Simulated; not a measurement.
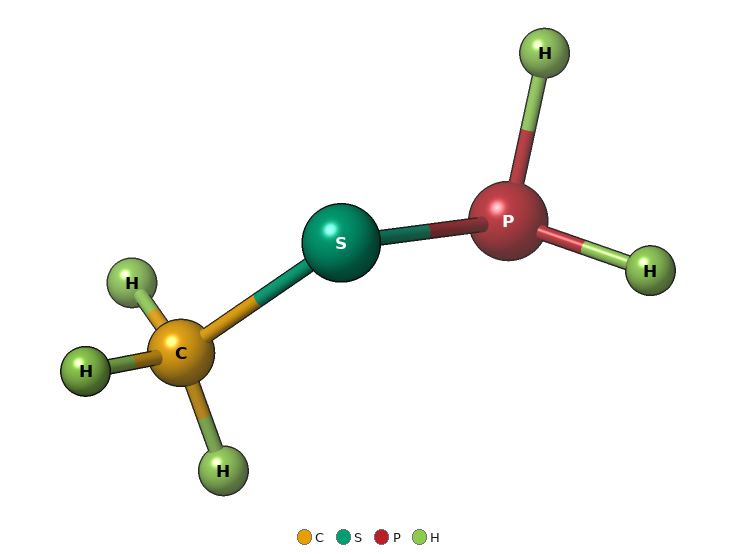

Starting geometry of the run.

The calculation was set up as follows.

```yaml
crystal:
  periodic: [false, false, false]
  atoms:
    - {symbol: C, position_ang: [-0.785937, 1.034891, -0.444545]}
    - {symbol: S, position_ang: [0.213109, 0.387420, 0.918322]}
    - {symbol: P, position_ang: [0.850111, -1.423789, 0.054490]}
    - {symbol: H, position_ang: [-1.621314, 0.373624, -0.671204]}
    - {symbol: H, position_ang: [-0.181544, 1.194231, -1.336632]}
    - {symbol: H, position_ang: [-1.175397, 1.995086, -0.103150]}
    - {symbol: H, position_ang: [2.228961, -1.333497, 0.380655]}
    - {symbol: H, position_ang: [0.564012, -2.285065, 1.146363]}
basis:
  gaussian: {orbitals: "6-31G*"}
magnetization: {spin_polarized: true, initial_magnetization: 0}
hamiltonian: {xc: {name: BLYP}, dispersion: d3bj}
md: {timestep: 1 fs, n_steps: 30, ensemble: nvt_nose_hoover, temperature: 1000, initial_velocities: maxwell_boltzmann, seed: 276}
```

Command:

```sh
dft run in.yaml --threads 2 --pin off --events-out ev --progress --plain --max-ram 4352MiB
```

Result (its end):

```
mean field -21240.15045632 eV, -780.5611321786 hartree, gradient 1.9e-5 eV, S^2 0.000000; 1 other end points of the search recorded, 0 dependent functions left out
the calculation of the forces begins
reference -21240.15074813 eV, -780.5611429026 hartree; 21, 21 occupied and 42, 42 virtual orbitals, 815 factors
md step    30: t =    30.00 fs  T =   533.4 K  F+E_penalty+E_count = -21240.52021158 eV  E_kin = 0.413704 eV  conserved = -21240.12030723 eV  (31 SCF iters, 3 dispersion substeps)
Total energy: -21240.52050340 eV, -780.5747311580 hartree
Atom 0 at    -0.953091     1.076330    -0.496080 Å, force     0.866760    -0.645251     1.540699 eV/Å
Atom 1 at     0.228560     0.466409     0.980855 Å, force    -0.869194    -0.650915    -1.628439 eV/Å
Atom 2 at     0.948850    -1.513433     0.000332 Å, force     0.145960     1.532679     1.039652 eV/Å
Atom 3 at    -1.995498     0.742066    -0.429664 Å, force     0.128328    -0.603553     0.088124 eV/Å
Atom 4 at    -0.418519     0.744426    -1.388662 Å, force    -0.244806     0.385466    -0.320158 eV/Å
Atom 5 at    -0.972463     2.133676    -0.292106 Å, force     0.245457     0.844442    -0.480675 eV/Å
Atom 6 at     1.713287    -1.616313     1.222015 Å, force     0.317718    -0.334329    -0.349024 eV/Å
Atom 7 at    -0.045829    -2.310972     0.593786 Å, force    -0.590223    -0.528539     0.109820 eV/Å
Dipole moment:    -0.164012    -0.128625    -0.182827 e Å
```

The calculation finished and met its thresholds.

Time and hardware: the run behind this (8 atoms in its input) needed 46 s on 2 threads of Arm Neoverse V1. The host was shared, and the program was a development build.
